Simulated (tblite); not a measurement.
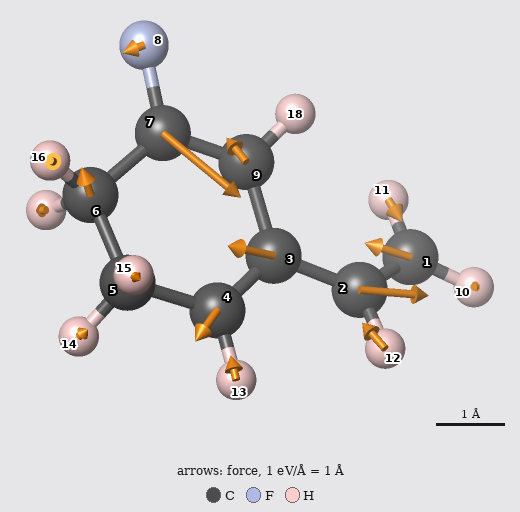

Starting geometry of C$_{8}$H$_{9}$F with the computed forces as orange arrows. The picture is a ball-and-stick view, seen at a tilt.

Level of theory: GFN2-xTB geometry optimisation, gas phase (tblite 0.8.0). 

**Is this structure relaxed? If not, where do the atoms go?**

It isn't relaxed: the largest force vector, on a C atom, is 1.52 eV/Å. The final displacements have little in common with the starting forces (cosine between the two patterns 0.12). The largest move after the best rigid fit is that of an H atom, 0.45 Å. Largest moves by element: H 0.45 Å, C 0.14 Å, F 0.09 Å. Near-neighbour distances that change, for instance: C–H 1.101 → 1.083 Å, C–C 1.344 → 1.327 Å, C–C 1.541 → 1.529 Å, C–C 1.445 → 1.456 Å. Among the angles between lasting bonds that change: C–C–C 113.0° → 109.2°, C–C–C 123.0° → 119.2°, C–C–F 119.0° → 115.3°. After 66 geometry steps the energy has fallen by 14.1 kJ/mol.

Timing: the GFN2-xTB geometry optimisation behind this (18 atoms in its input) took 0.67 s (wall time) on one thread of Arm Neoverse N1, with a peak memory of 0.18 GiB. The host was shared, so the time is rough.
